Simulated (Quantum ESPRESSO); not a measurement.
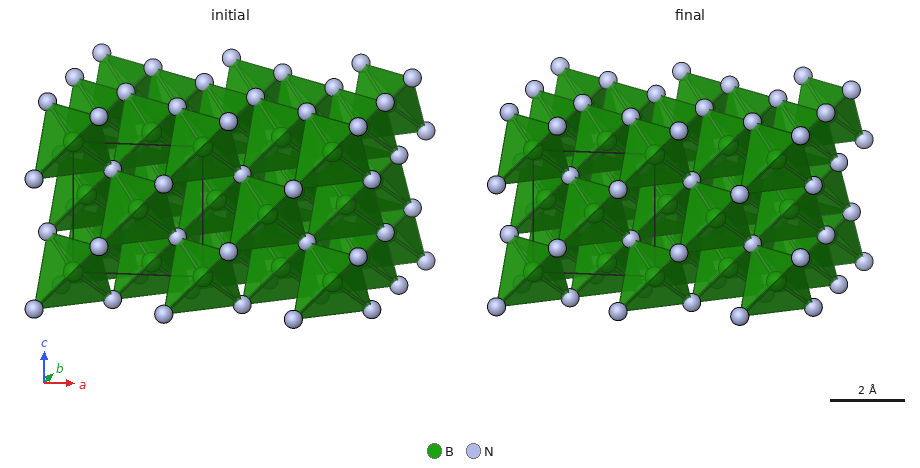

The structure of a crystal of BN (a generated structure, set up in F-43m) before (left) and after (right) a relaxation, at one scale.

Style: polyhedral. Shown: the conventional cell (4 times the calculation's cell), repeated 2 × 2 × 1 with one cell outlined, slightly off an axis. Lengths and directions refer to the drawn axes.

The run lets cell and atoms move.

Method: Quantum ESPRESSO, Kohn-Sham DFT of a periodic cell, PBEsol, PseudoDojo 0.4.1 SR PBEsol standard.

Input file:
```
&CONTROL
  calculation = 'vc-relax'
  prefix = 'pwscf'
  outdir = './tmp'
  pseudo_dir = './pseudo'
  tprnfor = .true.
  tstress = .true.
  disk_io = 'low'
  nstep = 40
  forc_conv_thr = 0.0004
  etot_conv_thr = 1d-05
/
&SYSTEM
  ibrav = 0
  nat = 2
  ntyp = 2
  ecutwfc = 84
  nbnd = 9
  occupations = 'fixed'
/
&ELECTRONS
  conv_thr = 4d-10
  electron_maxstep = 120
  mixing_beta = 0.5
/
&IONS
  ion_dynamics = 'bfgs'
/
&CELL
  cell_dynamics = 'bfgs'
  press = 1000
  press_conv_thr = 0.3
/
ATOMIC_SPECIES
B     10.8100 B.upf
N     14.0070 N.upf
CELL_PARAMETERS angstrom
   0.0000000000    1.8075000000    1.8075000000
   1.8075000000    0.0000000000    1.8075000000
   1.8075000000    1.8075000000    0.0000000000
ATOMIC_POSITIONS crystal
B      0.0000000000    0.0000000000    0.0000000000
N      0.2500000000    0.2500000000    0.2500000000
K_POINTS automatic
16 16 16 0 0 0
```

Command:
```bash
OMP_NUM_THREADS=1 pw.x -in pw.in > pw.out
```

**What changed between the two?**

No atom moves by more than 0.005 Å relative to the cell. Cell: a = b = c 3.615 → 3.391 Å (−6.2 %). Volume −17.5 %. Among the contacts that change: B–N 1.565 → 1.468 Å. The space group stays F-43m (No. 216). After 5 geometry steps the energy has risen by 269 meV per atom. With the target pressure of 100 GPa, the enthalpy E + pV changes by −375 meV per atom. All forces vanish by symmetry, so only the cell relaxes. The pressure goes from −2.39 to 100.00 GPa. Cost: 2.8 min on 1 thread of AMD EPYC 7571, with other jobs on the host, peak memory 0.05 GiB.

Quantum ESPRESSO was version 7.5.
